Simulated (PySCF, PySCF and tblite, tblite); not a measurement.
# C7H7FO: conformers and averaged spectra

Aim: find the conformers of C7H7FO (`C=C(F)CC#CC(C)=O`), weigh them, and average their properties.

Programs: PySCF 2.14.0 with density-fitted response routines of our own, and tblite 0.8.0. All values are computed, except where a source is named. Atoms count from 0 throughout.

### 1 The starting structure

16 atoms, charge 0, multiplicity 1; geometry from: MMFF94s geometry.

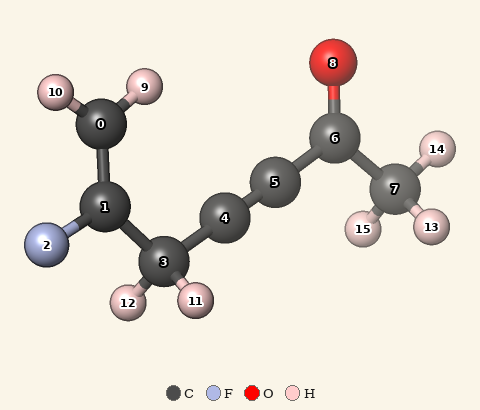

The starting geometry (carbon dark grey, fluorine light blue, oxygen red, hydrogen pink), atoms numbered.

### 2 GFN2-xTB relaxation, conformer 1

The job: settings as JSON, then the geometry in Å.

```
{"job": {"xc": "GFN2-xTB", "basis": "xTB", "kind": "relax"}, "charge": 0, "multiplicity": 1}
C      2.708900     0.943200    -0.289800
C      2.430600    -0.210700    -0.912300
F      3.451200    -0.741100    -1.642600
C      1.156100    -1.001600    -0.874800
C      0.087300    -0.415300    -0.044100
C     -0.789100     0.075000     0.613000
C     -1.821100     0.682300     1.418900
C     -3.115400    -0.060000     1.503100
O     -1.601500     1.736700     1.995300
H      1.972500     1.460100     0.337000
H      3.672100     1.406600    -0.407300
H      0.797000    -1.136500    -1.893700
H      1.380800    -2.010000    -0.476200
H     -3.550400    -0.161800     0.496800
H     -3.824800     0.495400     2.135100
H     -2.961800    -1.053500     1.945800
```

Launch:

```sh
> OMP_NUM_THREADS=1 python ens_run.py task.json out
```

The driver reads the study from task.json and runs its stages one after another.

What it wrote:

```text
step      E/eV     max force
  0    -741.46021    1.880
  1    -741.48301    2.561
  2    -741.53127    1.125
  3    -741.53908    0.836
  4    -741.55369    0.381
  5    -741.56270    0.266
  6    -741.56919    0.366
  7    -741.57283    0.244
  8    -741.57542    0.120
  9    -741.57723    0.117
 10    -741.57795    0.080
 11    -741.57838    0.041
 12    -741.57867    0.041
 13    -741.57890    0.040
 14    -741.57910    0.040
 15    -741.57927    0.035
 16    -741.57927    0.035
 17    -741.57935    0.028
 18    -741.57951    0.088
 19    -741.57956    0.108
 20    -741.57965    0.051
 21    -741.57979    0.033
 22    -741.58007    0.099
 23    -741.58026    0.086
 24    -741.58047    0.050
 25    -741.58075    0.055
 26    -741.58113    0.094
 27    -741.58143    0.075
 28    -741.58164    0.047
 29    -741.58182    0.041
 30    -741.58197    0.053
 31    -741.58208    0.040
 32    -741.58214    0.019
 33    -741.58217    0.017
 34    -741.58218    0.012
 35    -741.58219    0.005
 36    -741.58219    0.004
 37    -741.58219    0.005
 38    -741.58219    0.003
```

The energy fell by 0.122 eV, and the atoms moved 0.05 Å (root mean square).

**GFN2-xTB relaxation, conformer 2**

The job: settings as JSON, then the geometry in Å.

```
{"job": {"xc": "GFN2-xTB", "basis": "xTB", "kind": "relax"}, "charge": 0, "multiplicity": 1}
C     -3.240700     0.062700     0.007500
C     -2.146800     0.812800     0.115800
F     -1.875500     1.694000    -0.859000
C     -1.193000     0.750500     1.276400
C      0.106700     0.220700     0.851000
C      1.168700    -0.206300     0.486300
C      2.455300    -0.717500     0.053800
C      2.845200    -0.431000    -1.359500
O      3.158600    -1.352200     0.843100
H     -3.536500    -0.665100     0.763100
H     -3.894100     0.178600    -0.860400
H     -1.076600     1.746100     1.703100
H     -1.598000     0.112500     2.096000
H      3.824400    -0.873000    -1.574000
H      2.890800     0.652900    -1.523300
H      2.103900    -0.878000    -2.031400
```

What it wrote:

```text
step      E/eV     max force
  0    -741.43632    2.023
  1    -741.45949    2.149
  2    -741.50795    1.022
  3    -741.50990    1.030
  4    -741.52549    0.281
  5    -741.53249    0.190
  6    -741.53768    0.248
  7    -741.54032    0.184
  8    -741.54234    0.114
  9    -741.54377    0.105
 10    -741.54461    0.073
 11    -741.54514    0.064
 12    -741.54566    0.054
 13    -741.54597    0.048
 14    -741.54617    0.044
 15    -741.54632    0.031
 16    -741.54632    0.031
 17    -741.54639    0.037
 18    -741.54647    0.079
 19    -741.54652    0.040
 20    -741.54656    0.035
 21    -741.54663    0.023
 22    -741.54677    0.045
 23    -741.54684    0.033
 24    -741.54693    0.025
 25    -741.54703    0.030
 26    -741.54717    0.039
 27    -741.54727    0.027
 28    -741.54737    0.026
 29    -741.54747    0.033
 30    -741.54759    0.037
 31    -741.54769    0.030
 32    -741.54776    0.019
 33    -741.54781    0.018
 34    -741.54787    0.026
 35    -741.54793    0.029
 36    -741.54800    0.022
 37    -741.54807    0.023
 38    -741.54815    0.026
 39    -741.54823    0.026
 40    -741.54834    0.029
 41    -741.54848    0.031
 42    -741.54861    0.029
 43    -741.54872    0.034
 44    -741.54881    0.033
 45    -741.54890    0.026
 46    -741.54900    0.029
 47    -741.54908    0.024
 48    -741.54913    0.022
 49    -741.54918    0.020
 50    -741.54924    0.025
 51    -741.54932    0.033
 52    -741.54940    0.028
 53    -741.54946    0.018
 54    -741.54950    0.017
 55    -741.54953    0.020
 56    -741.54957    0.017
 57    -741.54961    0.017
 58    -741.54963    0.014
 59    -741.54966    0.014
 60    -741.54968    0.016
 61    -741.54970    0.010
 62    -741.54971    0.010
 63    -741.54972    0.010
 64    -741.54973    0.011
 65    -741.54975    0.012
 66    -741.54976    0.008
 67    -741.54976    0.010
 68    -741.54977    0.013
 69    -741.54978    0.012
 70    -741.54978    0.006
 71    -741.54979    0.007
 72    -741.54980    0.009
 73    -741.54981    0.015
 74    -741.54982    0.015
 75    -741.54983    0.014
 76    -741.54984    0.008
 77    -741.54985    0.007
 78    -741.54985    0.008
 79    -741.54986    0.010
 80    -741.54987    0.010
 81    -741.54987    0.007
 82    -741.54988    0.024
 83    -741.54989    0.009
 84    -741.54989    0.010
 85    -741.54990    0.010
 86    -741.54990    0.005
 87    -741.54991    0.005
 88    -741.54991    0.005
 89    -741.54991    0.005
 90    -741.54992    0.005
 91    -741.54992    0.009
 92    -741.54993    0.006
 93    -741.54994    0.008
 94    -741.54995    0.009
 95    -741.54996    0.010
 96    -741.54998    0.013
 97    -741.55001    0.017
 98    -741.55004    0.018
 99    -741.55008    0.018
100    -741.55011    0.017
101    -741.55015    0.019
102    -741.55019    0.018
103    -741.55022    0.016
104    -741.55025    0.013
105    -741.55027    0.013
106    -741.55028    0.006
107    -741.55029    0.006
108    -741.55029    0.007
109    -741.55029    0.004
```

Relaxing gained 0.114 eV and moved the atoms by 0.11 Å on average (rms).

### 3 Shieldings, conformer 1: WP04/pcSseg-1 in acetonitrile

The job: settings as JSON, then the geometry in Å.

```
{"job": {"xc": "WP04", "basis": "pcSseg-1", "solvent": "acetonitrile", "kind": "nmr", "pop": true}, "charge": 0, "multiplicity": 1}
C      2.666214     0.946861    -0.274571
C      2.407263    -0.194804    -0.877415
F      3.354569    -0.791477    -1.642781
C      1.141491    -1.002425    -0.854474
C      0.105648    -0.402142    -0.049477
C     -0.777264     0.076235     0.615005
C     -1.780639     0.711730     1.426481
C     -3.075661    -0.057422     1.484613
O     -1.583325     1.757476     1.995623
H      1.921962     1.425288     0.333007
H      3.624005     1.423849    -0.376338
H      0.779812    -1.123146    -1.882586
H      1.367232    -2.004491    -0.470714
H     -3.473332    -0.177693     0.478460
H     -3.794292     0.470521     2.105859
H     -2.891282    -1.049419     1.893243
```

What it wrote:

```text
coarse grid: 14120 points
cycle   1  E = -455.3129772348  dE =  1.319e+00  |g| = 1.309e+00  |ddm| = 4.182e+00
cycle   2  E = -454.4875603487  dE =  8.254e-01  |g| = 2.379e+00  |ddm| = 3.705e+00
cycle   3  E = -455.5708626581  dE = -1.083e+00  |g| = 4.615e-01  |ddm| = 3.081e+00
cycle   4  E = -455.6155823907  dE = -4.472e-02  |g| = 1.240e-01  |ddm| = 4.552e-01
cycle   5  E = -455.6174230648  dE = -1.841e-03  |g| = 6.534e-02  |ddm| = 1.211e-01
cycle   6  E = -455.6183067368  dE = -8.837e-04  |g| = 1.409e-02  |ddm| = 5.367e-02
cycle   7  E = -455.6183423822  dE = -3.565e-05  |g| = 6.876e-03  |ddm| = 1.266e-02
cycle   8  E = -455.6183511892  dE = -8.807e-06  |g| = 2.553e-03  |ddm| = 5.678e-03
final grid: 138872 points
cycle   9  E = -455.7239754131  dE = -4.884e-05  |g| = 1.291e-02  |ddm| = 5.826e-02
cycle  10  E = -455.7238663610  dE =  1.091e-04  |g| = 2.604e-02  |ddm| = 2.812e-02
cycle  11  E = -455.7240083833  dE = -1.420e-04  |g| = 3.943e-03  |ddm| = 2.051e-02
cycle  12  E = -455.7240118776  dE = -3.494e-06  |g| = 7.964e-04  |ddm| = 2.978e-03
cycle  13  E = -455.7240119799  dE = -1.024e-07  |g| = 3.197e-04  |ddm| = 7.604e-04
cycle  14  E = -455.7240119974  dE = -1.750e-08  |g| = 1.618e-04  |ddm| = 3.249e-04
cycle  15  E = -455.7240120022  dE = -4.752e-09  |g| = 2.335e-05  |ddm| = 1.322e-04
cycle  16  E = -455.7240120023  dE = -1.073e-10  |g| = 6.933e-06  |ddm| = 2.847e-05
converged SCF energy = -455.7240120023

GIAO shielding tensors (ppm)
atom      isotropic    diamagn.    paramagn.     s11        s22        s33       span
  0 C       75.748     260.072    -184.324    -25.783     95.874    157.153    182.937
  1 C        0.319     259.913    -259.594   -102.159     51.157     51.957    154.116
  2 F      280.603     477.966    -197.363    188.111    307.726    345.972    157.861
  3 C      148.250     258.106    -109.856    132.093    146.562    166.096     34.003
  4 C       79.910     266.908    -186.998      6.403     19.995    213.332    206.929
  5 C       89.551     263.748    -174.197     -2.068      8.430    262.291    264.358
  6 C      -18.312     253.538    -271.851   -117.570    -26.228     88.862    206.432
  7 C      138.275     253.972    -115.697    112.706    122.743    179.377     66.671
  8 O     -280.736     405.604    -686.340   -775.669   -404.502    337.964   1113.633
  9 H       26.738      35.886      -9.147     24.123     25.583     30.510      6.387
 10 H       26.828      27.059      -0.231     24.570     25.169     30.744      6.173
 11 H       28.297      30.426      -2.129     23.623     27.915     33.353      9.731
 12 H       28.300      29.278      -0.978     23.624     27.917     33.359      9.735
 13 H       29.286      30.630      -1.344     26.430     29.296     32.131      5.700
 14 H       29.835      26.496       3.340     26.830     28.051     34.624      7.794
 15 H       29.287      29.916      -0.630     26.438     29.272     32.150      5.712
```

Wall time 25 s (1 thread of AMD EPYC 7B13, shared host); peak memory 0.94 GiB.

This run: HOMO -8.79 eV, LUMO -3.86 eV; dipole 3.89 D.

### 4 Single-point energy, conformer 1: PBE0/def2-SVP in acetonitrile

The job, as its differences from that of step 3:

```diff
@@ -1,2 +1,2 @@
-{"job": {"xc": "WP04", "basis": "pcSseg-1", "solvent": "acetonitrile", "kind": "nmr", "pop": true}, "charge": 0, "multiplicity": 1}
+{"job": {"xc": "PBE0", "basis": "def2-SVP", "solvent": "acetonitrile", "kind": "sp"}, "charge": 0, "multiplicity": 1}
 C      2.666214     0.946861    -0.274571
```

What it wrote:

```text
coarse grid: 14120 points
cycle   1  E = -444.8720053707  dE =  1.357e+00  |g| = 8.983e-01  |ddm| = 4.578e+00
cycle   2  E = -444.5472386138  dE =  3.248e-01  |g| = 1.563e+00  |ddm| = 3.960e+00
cycle   3  E = -445.0261838413  dE = -4.789e-01  |g| = 1.936e-01  |ddm| = 2.958e+00
cycle   4  E = -445.0338270691  dE = -7.643e-03  |g| = 6.692e-02  |ddm| = 2.682e-01
cycle   5  E = -445.0346124909  dE = -7.854e-04  |g| = 2.381e-02  |ddm| = 8.673e-02
cycle   6  E = -445.0347437607  dE = -1.313e-04  |g| = 6.410e-03  |ddm| = 2.641e-02
cycle   7  E = -445.0347511855  dE = -7.425e-06  |g| = 3.190e-03  |ddm| = 7.295e-03
cycle   8  E = -445.0347535169  dE = -2.331e-06  |g| = 7.841e-04  |ddm| = 3.769e-03
final grid: 138872 points
cycle   9  E = -445.1065883442  dE = -2.299e-05  |g| = 1.114e-02  |ddm| = 3.514e-02
cycle  10  E = -445.1065394438  dE =  4.890e-05  |g| = 1.951e-02  |ddm| = 3.300e-02
cycle  11  E = -445.1066143470  dE = -7.490e-05  |g| = 1.973e-03  |ddm| = 2.416e-02
cycle  12  E = -445.1066151656  dE = -8.186e-07  |g| = 3.607e-04  |ddm| = 2.603e-03
cycle  13  E = -445.1066151865  dE = -2.090e-08  |g| = 1.390e-04  |ddm| = 5.235e-04
cycle  14  E = -445.1066151895  dE = -3.075e-09  |g| = 6.858e-05  |ddm| = 1.706e-04
cycle  15  E = -445.1066151907  dE = -1.154e-09  |g| = 1.330e-05  |ddm| = 6.993e-05
cycle  16  E = -445.1066151907  dE = -4.081e-11  |g| = 3.531e-06  |ddm| = 2.127e-05
converged SCF energy = -445.1066151907
```

Wall time 8.4 s (1 thread of AMD EPYC 7B13, shared host); peak memory 0.75 GiB.

Key values: HOMO -7.55 eV, LUMO -1.49 eV; dipole 3.84 D.

### 5 Shieldings, conformer 2: WP04/pcSseg-1 in acetonitrile

The job: settings as JSON, then the geometry in Å.

```
{"job": {"xc": "WP04", "basis": "pcSseg-1", "solvent": "acetonitrile", "kind": "nmr", "pop": false}, "charge": 0, "multiplicity": 1}
C     -3.147032     0.011995    -0.070532
C     -2.114765     0.802547     0.144753
F     -1.801306     1.761607    -0.756034
C     -1.173884     0.776150     1.315034
C      0.109621     0.236068     0.913766
C      1.158711    -0.190806     0.506187
C      2.428546    -0.727126     0.094079
C      2.739794    -0.444775    -1.353600
O      3.154587    -1.335462     0.841435
H     -3.411099    -0.756402     0.630610
H     -3.752928     0.114800    -0.952633
H     -1.018775     1.797647     1.677461
H     -1.595901     0.169479     2.117950
H      3.698831    -0.880480    -1.621158
H      2.763751     0.631470    -1.515682
H      1.954251    -0.859004    -1.983046
```

What it wrote:

```text
coarse grid: 14120 points
cycle   1  E = -455.3138475354  dE =  1.316e+00  |g| = 1.308e+00  |ddm| = 4.050e+00
cycle   2  E = -454.5006897013  dE =  8.132e-01  |g| = 2.370e+00  |ddm| = 3.609e+00
cycle   3  E = -455.5709217237  dE = -1.070e+00  |g| = 4.591e-01  |ddm| = 3.032e+00
cycle   4  E = -455.6156000993  dE = -4.468e-02  |g| = 1.219e-01  |ddm| = 4.668e-01
cycle   5  E = -455.6173950018  dE = -1.795e-03  |g| = 6.246e-02  |ddm| = 1.127e-01
cycle   6  E = -455.6181552888  dE = -7.603e-04  |g| = 1.436e-02  |ddm| = 5.146e-02
cycle   7  E = -455.6181910169  dE = -3.573e-05  |g| = 7.473e-03  |ddm| = 1.259e-02
cycle   8  E = -455.6182021050  dE = -1.109e-05  |g| = 2.497e-03  |ddm| = 6.100e-03
cycle   9  E = -455.6182035651  dE = -1.460e-06  |g| = 6.385e-04  |ddm| = 2.083e-03
final grid: 138872 points
cycle  10  E = -455.7236023609  dE = -5.197e-05  |g| = 1.087e-02  |ddm| = 5.020e-02
cycle  11  E = -455.7235491161  dE =  5.324e-05  |g| = 2.009e-02  |ddm| = 2.280e-02
cycle  12  E = -455.7236254820  dE = -7.637e-05  |g| = 3.332e-03  |ddm| = 1.685e-02
cycle  13  E = -455.7236276054  dE = -2.123e-06  |g| = 5.568e-04  |ddm| = 2.771e-03
cycle  14  E = -455.7236276513  dE = -4.591e-08  |g| = 2.023e-04  |ddm| = 5.821e-04
cycle  15  E = -455.7236276576  dE = -6.246e-09  |g| = 6.291e-05  |ddm| = 1.763e-04
cycle  16  E = -455.7236276584  dE = -8.297e-10  |g| = 2.508e-05  |ddm| = 6.570e-05
converged SCF energy = -455.7236276584

GIAO shielding tensors (ppm)
atom      isotropic    diamagn.    paramagn.     s11        s22        s33       span
  0 C       72.964     257.665    -184.701    -27.174     96.429    149.636    176.810
  1 C        2.021     255.133    -253.112   -102.056     53.156     54.961    157.017
  2 F      278.242     482.138    -203.896    191.559    303.436    339.731    148.172
  3 C      147.226     258.085    -110.859    136.971    142.209    162.499     25.528
  4 C       77.834     266.691    -188.857      2.362     18.483    212.657    210.295
  5 C       92.296     261.783    -169.487      1.851     12.280    262.757    260.905
  6 C      -18.216     254.220    -272.436   -117.160    -26.772     89.284    206.443
  7 C      138.017     252.922    -114.905    112.521    122.405    179.125     66.604
  8 O     -276.178     401.477    -677.655   -771.013   -399.837    342.314   1113.327
  9 H       27.083      31.694      -4.610     24.861     25.750     30.639      5.778
 10 H       26.942      29.310      -2.369     24.249     25.485     31.090      6.841
 11 H       28.354      28.754      -0.400     24.825     26.977     33.260      8.434
 12 H       28.394      30.386      -1.992     24.217     27.640     33.324      9.107
 13 H       29.864      26.893       2.971     26.826     28.052     34.715      7.889
 14 H       29.291      30.732      -1.441     26.490     29.458     31.926      5.436
 15 H       29.295      32.642      -3.348     26.377     29.709     31.798      5.421
```

Run time: 21 s. Hardware: 1 thread of AMD EPYC 7B13, shared host; peak memory 1 GiB.

This run: HOMO -8.84 eV, LUMO -3.83 eV; dipole 4.06 D.

### 6 Single-point energy, conformer 2: PBE0/def2-SVP in acetonitrile

The job, as its differences from that of step 5:

```diff
@@ -1,2 +1,2 @@
-{"job": {"xc": "WP04", "basis": "pcSseg-1", "solvent": "acetonitrile", "kind": "nmr", "pop": false}, "charge": 0, "multiplicity": 1}
+{"job": {"xc": "PBE0", "basis": "def2-SVP", "solvent": "acetonitrile", "kind": "sp"}, "charge": 0, "multiplicity": 1}
 C     -3.147032     0.011995    -0.070532
```

What it wrote:

```text
coarse grid: 14120 points
cycle   1  E = -444.8709209923  dE =  1.355e+00  |g| = 8.992e-01  |ddm| = 4.568e+00
cycle   2  E = -444.5468161342  dE =  3.241e-01  |g| = 1.562e+00  |ddm| = 3.808e+00
cycle   3  E = -445.0250842490  dE = -4.783e-01  |g| = 1.927e-01  |ddm| = 2.880e+00
cycle   4  E = -445.0327679937  dE = -7.684e-03  |g| = 6.531e-02  |ddm| = 2.524e-01
cycle   5  E = -445.0335038244  dE = -7.358e-04  |g| = 2.273e-02  |ddm| = 8.350e-02
cycle   6  E = -445.0336195364  dE = -1.157e-04  |g| = 6.336e-03  |ddm| = 2.543e-02
cycle   7  E = -445.0336266840  dE = -7.148e-06  |g| = 3.110e-03  |ddm| = 7.068e-03
final grid: 138872 points
cycle   8  E = -445.1049815599  dE = -8.533e-06  |g| = 1.315e-02  |ddm| = 2.976e-02
cycle   9  E = -445.1048899469  dE =  9.161e-05  |g| = 2.438e-02  |ddm| = 4.205e-02
cycle  10  E = -445.1050203596  dE = -1.304e-04  |g| = 1.789e-03  |ddm| = 3.001e-02
cycle  11  E = -445.1050211183  dE = -7.587e-07  |g| = 4.392e-04  |ddm| = 2.034e-03
cycle  12  E = -445.1050211567  dE = -3.839e-08  |g| = 1.542e-04  |ddm| = 5.292e-04
cycle  13  E = -445.1050211614  dE = -4.717e-09  |g| = 5.763e-05  |ddm| = 1.744e-04
cycle  14  E = -445.1050211621  dE = -6.453e-10  |g| = 1.051e-05  |ddm| = 5.558e-05
converged SCF energy = -445.1050211621
```

Wall time 8.4 s (1 thread of AMD EPYC 7B13, shared host); peak memory 0.76 GiB.

In short: HOMO -7.61 eV, LUMO -1.46 eV; dipole 3.70 D.

### 7 Couplings, conformer 1: B3LYP/pcJ-1+6-31G*

The job: settings as JSON, then the geometry in Å.

```
{"job": {"xc": "B3LYP", "basis": {"default": "6-31G*", "H": "pcJ-1", "F": "pcJ-1"}, "nuclei": ["H", "F", "P", "Si", "B"], "kind": "j"}, "charge": 0, "multiplicity": 1}
C      2.666214     0.946861    -0.274571
C      2.407263    -0.194804    -0.877415
F      3.354569    -0.791477    -1.642781
C      1.141491    -1.002425    -0.854474
C      0.105648    -0.402142    -0.049477
C     -0.777264     0.076235     0.615005
C     -1.780639     0.711730     1.426481
C     -3.075661    -0.057422     1.484613
O     -1.583325     1.757476     1.995623
H      1.921962     1.425288     0.333007
H      3.624005     1.423849    -0.376338
H      0.779812    -1.123146    -1.882586
H      1.367232    -2.004491    -0.470714
H     -3.473332    -0.177693     0.478460
H     -3.794292     0.470521     2.105859
H     -2.891282    -1.049419     1.893243
```

What it wrote:

```text
coarse grid: 14120 points
cycle   1  E = -445.7865489311  dE =  1.412e+00  |g| = 9.935e-01  |ddm| = 4.009e+00
cycle   2  E = -445.0937011635  dE =  6.928e-01  |g| = 2.050e+00  |ddm| = 4.352e+00
cycle   3  E = -445.9641015672  dE = -8.704e-01  |g| = 3.329e-01  |ddm| = 3.500e+00
cycle   4  E = -445.9882555637  dE = -2.415e-02  |g| = 1.128e-01  |ddm| = 4.553e-01
cycle   5  E = -445.9900557317  dE = -1.800e-03  |g| = 6.016e-02  |ddm| = 1.385e-01
cycle   6  E = -445.9908631977  dE = -8.075e-04  |g| = 1.984e-02  |ddm| = 5.894e-02
cycle   7  E = -445.9909518640  dE = -8.867e-05  |g| = 6.678e-03  |ddm| = 1.999e-02
cycle   8  E = -445.9909606735  dE = -8.810e-06  |g| = 1.939e-03  |ddm| = 7.230e-03
final grid: 138872 points
cycle   9  E = -445.9366583573  dE = -6.286e-05  |g| = 7.903e-03  |ddm| = 3.832e-02
cycle  10  E = -445.9366283769  dE =  2.998e-05  |g| = 1.422e-02  |ddm| = 2.206e-02
cycle  11  E = -445.9366712131  dE = -4.284e-05  |g| = 2.726e-03  |ddm| = 1.756e-02
cycle  12  E = -445.9366728714  dE = -1.658e-06  |g| = 5.380e-04  |ddm| = 3.150e-03
cycle  13  E = -445.9366729179  dE = -4.646e-08  |g| = 2.567e-04  |ddm| = 6.483e-04
cycle  14  E = -445.9366729296  dE = -1.172e-08  |g| = 1.238e-04  |ddm| = 2.851e-04
cycle  15  E = -445.9366729327  dE = -3.163e-09  |g| = 1.814e-05  |ddm| = 1.182e-04
cycle  16  E = -445.9366729328  dE = -7.071e-11  |g| = 5.245e-06  |ddm| = 2.764e-05
converged SCF energy = -445.9366729328

Indirect spin-spin couplings (Hz)
  i      j    bonds     total        FC       PSO       DSO        SD
  2 F    9 H    3     43.587    48.097    -3.042    -2.316     0.848
  2 F   10 H    3     15.786    20.886    -3.905    -0.304    -0.891
  2 F   11 H    3     -1.071    -1.596     1.068    -0.129    -0.414
  2 F   12 H    3     -1.049    -1.571     1.064    -0.127    -0.414
  9 H   10 H    2     -5.529    -4.851     2.754    -3.433         -
  9 H   11 H    4     -2.641    -2.213     0.821    -1.249         -
  9 H   12 H    4     -2.634    -2.205     0.823    -1.251         -
 10 H   11 H    4     -2.559    -1.988     1.163    -1.733         -
 10 H   12 H    4     -2.548    -1.977     1.164    -1.735         -
 10 H   13 H    8     -0.197     0.000     0.376    -0.574         -
 10 H   14 H    8     -0.200     0.002     0.414    -0.615         -
 10 H   15 H    8     -0.197     0.000     0.376    -0.574         -
 11 H   12 H    2    -24.298   -24.124     1.780    -1.954         -
 11 H   13 H    6      0.412     0.426    -0.110     0.095         -
 11 H   15 H    6     -0.304    -0.182     0.167    -0.289         -
 12 H   13 H    6     -0.307    -0.186     0.164    -0.285         -
 12 H   15 H    6      0.406     0.422    -0.107     0.091         -
 13 H   14 H    2    -13.530   -12.998     2.237    -2.769         -
 13 H   15 H    2    -19.954   -19.598     2.219    -2.574         -
 14 H   15 H    2    -13.604   -13.073     2.237    -2.767         -
```

It took 30 s on 1 thread of AMD EPYC 7B13, shared host; peak memory 0.98 GiB.

In short: HOMO -7.22 eV, LUMO -1.52 eV; dipole 2.73 D.

(Part 1 of 2 ends here.)
